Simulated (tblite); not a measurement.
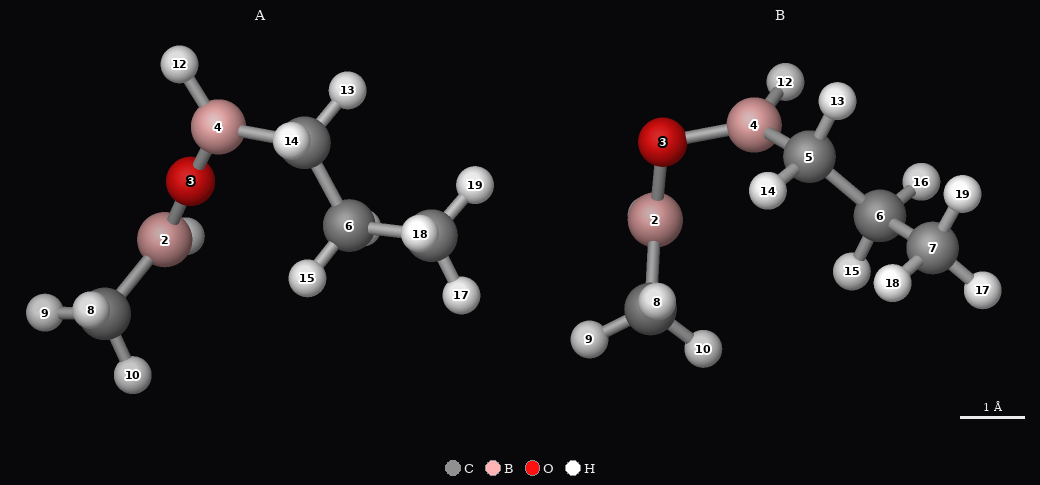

Two geometries of C4H12B2O, drawn at one scale. One is the start of a relaxation, the other its converged end. The picture is a ball-and-stick view, seen at a tilt.

All numbers below come from GFN2-xTB geometry optimisation, gas phase in tblite 0.8.0. 

Which one is relaxed?

Structure A is the relaxed one. The largest move after the best rigid fit is that of an H atom, 2.11 Å. By element the largest moves are H 2.11 Å, O 1.01 Å, C 0.63 Å, B 0.63 Å. Near-neighbour distances that change, for instance: B–O 1.477 → 1.299 Å, C–H 1.116 → 1.093 Å, B–C 1.584 → 1.596 Å, C–C 1.541 → 1.530 Å. Among the angles between lasting bonds that change: B–O–B 104.6° → 176.4°, B–C–C 110.1° → 114.9°, H–C–H 110.1° → 106.4°. Groups turn about B–C by about 120°. Over 210 geometry steps the energy falls by 1.776 eV.

Timing: the GFN2-xTB geometry optimisation behind this (19 atoms in its input) took 2.1 s of wall time on one thread of Arm Neoverse N1, with a peak memory of 0.18 GiB. The host was shared with other jobs.
